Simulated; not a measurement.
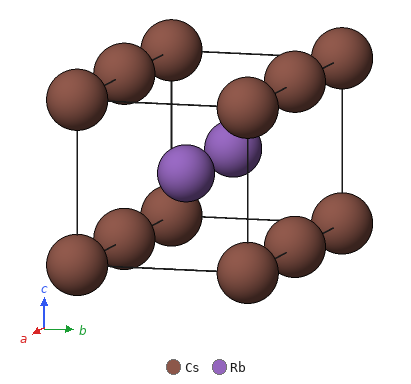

Shown here is a spheres-only view of the crystal, taken slightly off an axis. Lines trace the edges of the unit cell. Cell: a = 11.47 Å, b = 6.19 Å, c = 5.82 Å, α = 90.00°, β = 90.00°, γ = 90.00°.

Provenance: a structure type filled with these elements by a generator (whether the compound takes this form wasn't checked). Earlier steps of the study may have refined or changed the cell and positions. A calculation with the program used it as input.

> Caption:

It has the composition CsRb. Strictly the space group is Pmma (No. 51, within 0.01 Å). It is a distorted form of a primitive cubic structure, space group Pm-3m (No. 221) within 0.60 Å: caesium chloride (CsCl, B2) type. The cell holds 4 atoms (2 Cs, 2 Rb), Z = 2.

Theory: DFT PBE, scalar-relativistic, plane waves, PAW. Numerical settings: a basis cut at 420 eV, Brillouin-zone sampling on a 4×8×8 mesh, Gaussian smearing of 0.1 eV, no spin polarisation.

> Is the electronic structure metallic or gapped?

A metal: bands cross the Fermi level.

> State the Bader charges by element.

Cs +0.25 e; Rb -0.25 e.

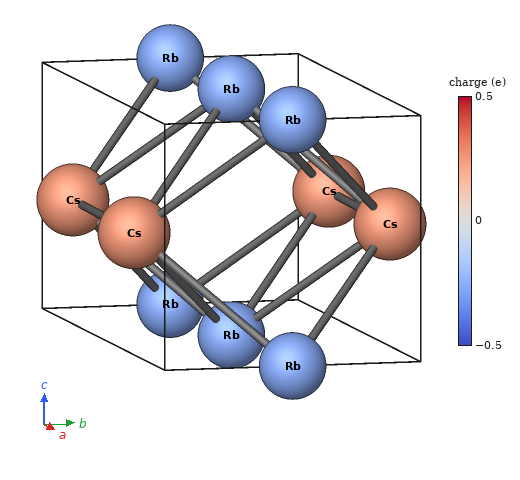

The atoms coloured by those charges. The run's cell of 4 atoms is drawn, so axes and origin can differ from the first picture.

> Has the structure come to rest?

Yes. The largest force is 0.01 eV/Å. The pressure is 0.0 GPa, close to zero.

The PBE single point behind this (4 atoms in its input) needed 81 s on one thread of Intel Xeon 6975P-C (Granite Rapids), with a peak memory of 1.4 GiB. The command was `dft run input.yaml --threads 1 --pin off --max-ram 3072MiB --backend cpu --events-out ev --progress --plain --runs-dir out`. The host was shared, so the time is rough. The program was a development build.
